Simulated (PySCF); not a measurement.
## Atomic calculation for W³⁺

W³⁺, configuration 1s2 2s2 2p6 3s2 3p6 3d10 4s2 4p6 4d10 4f14 5s2 5p6 5d3, multiplicity 4. Computed at this level: unrestricted HF, ANO-RCC-VTZP, spin-free X2C-1e, Gaussian nucleus (PySCF).

## The input
```python
from pyscf import gto, scf, dft, mp, cc
import basis_set_exchange as bse
mol = gto.M(atom="W 0 0 0", charge=3, spin=3, symmetry="D2h",
            basis=gto.basis.parse(bse.get_basis("ANO-RCC-VTZP", elements=["W"], fmt="nwchem")),
            nucmod="G")
mf = scf.UHF(mol).sfx2c1e()
mf.irrep_nelec = {'Ag': (9, 9), 'B1g': (3, 2), 'B2g': (3, 2), 'B3g': (3, 2), 'Au': (1, 1), 'B1u': (6, 6), 'B2u': (6, 6), 'B3u': (6, 6)}
mf.kernel()
```

The script is an equivalent of what the driver set up; the driver started from orbitals of its own, so the log can be shorter than this script's would be, and it computed the properties (radii, ⟨L²⟩, response) afterwards. It held the occupations shell by shell, which the script's counts by irreducible representation don't always enforce.

## Output (extracts)
```
damping factor = 0
level_shift factor = 0
DIIS = <class 'pyscf.scf.diis.CDIIS'>
diis_start_cycle = 1
diis_space = 10
diis_damp = 0
SCF conv_tol = 1e-09
SCF conv_tol_grad = None
number electrons alpha = 37  beta = 34
cycle= 1 E= -16135.9776288199  delta_E= -0.00585  |g|= 0.0286  |ddm|= 0.0508
cycle= 2 E= -16135.9778416362  delta_E= -0.000213  |g|= 0.0059  |ddm|= 0.00967
cycle= 3 E= -16135.9778509172  delta_E= -9.28e-06  |g|= 0.00131  |ddm|= 0.00253
cycle= 4 E= -16135.9778510345  delta_E= -1.17e-07  |g|= 0.000249  |ddm|= 0.000184
cycle= 5 E= -16135.9778510449  delta_E= -1.03e-08  |g|= 1.83e-05  |ddm|= 9.87e-05
cycle= 6 E= -16135.9778510449  delta_E= -4.18e-11  |g|= 3.08e-06  |ddm|= 8.21e-06
converged SCF energy = -16135.9778510449  <S^2> = 3.7553829  2S+1 = 4.0026905
```

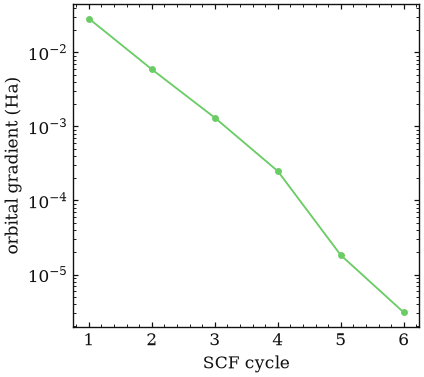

Convergence: orbital gradient against the SCF cycle. The residual falls at every step. It goes from 0.029 to 3.1×10⁻⁶ in 6 steps.

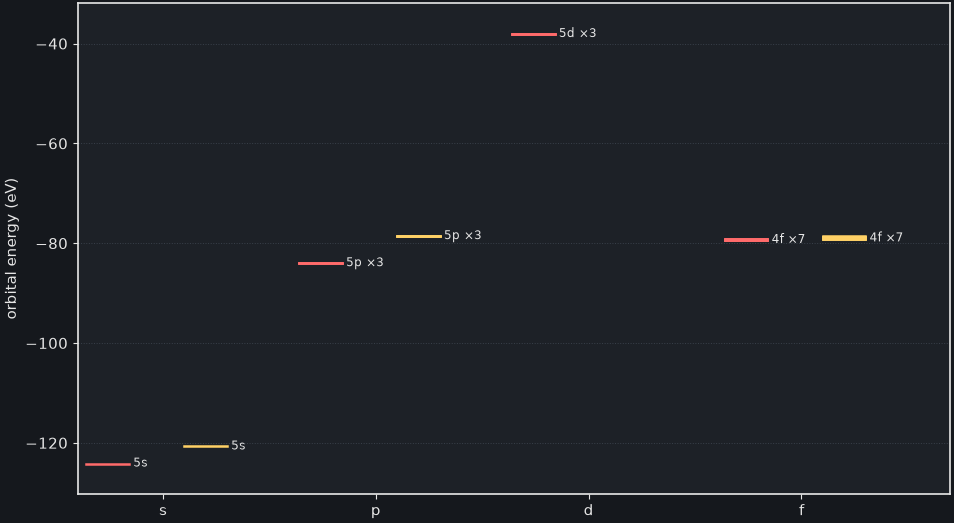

Orbital energies of the mean field, from the top down to −124.2 eV, by angular momentum, α spin at the left of each column and β at the right; ×n counts the orbitals under one label. The highest filled orbital is 5d α at −38.0 eV, the lowest empty one d α at −24.0 eV.

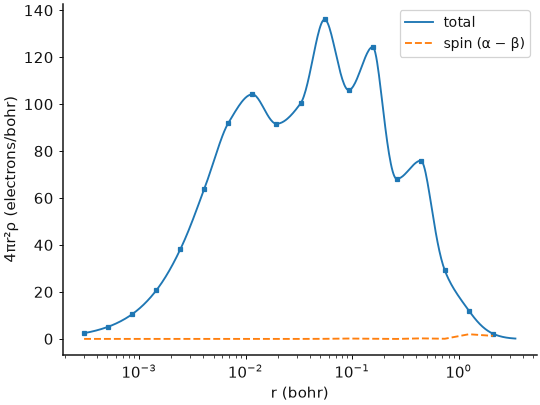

Spherically averaged radial density 4πr²ρ of the mean field and its spin part; markers are the stored points, which are sparse, and the line is a monotone interpolation between them. The largest stored value is 136 electrons/bohr at r = 0.055 bohr. Root-mean-square radii of the shells: 4p 0.509, 4d 0.551, 4f 0.715, 5s 1.15, 5p 1.26, 5d 1.87 bohr.

## Key numbers

| quantity | value |
| --- | --- |
| outcome | converged |
| total energy | −16135.9779 hartree |
| ⟨S²⟩ | 3.755 |
| ⟨L²⟩ | 12.04 |
| static polarisability | 6.39 bohr³ |
| C₆ of the like pair | 33.6 hartree bohr⁶ |
| SCF iterations | 6 |
| hardware | 1 CPU thread, shared host |
| CPU time | 40 s (integrals apart) |

## Notes

Radii and densities are those of the two-component orbitals, without the picture-change correction, so the innermost s shells come out slightly too small (about 1 % for 1s near Z = 40, more for heavier atoms).
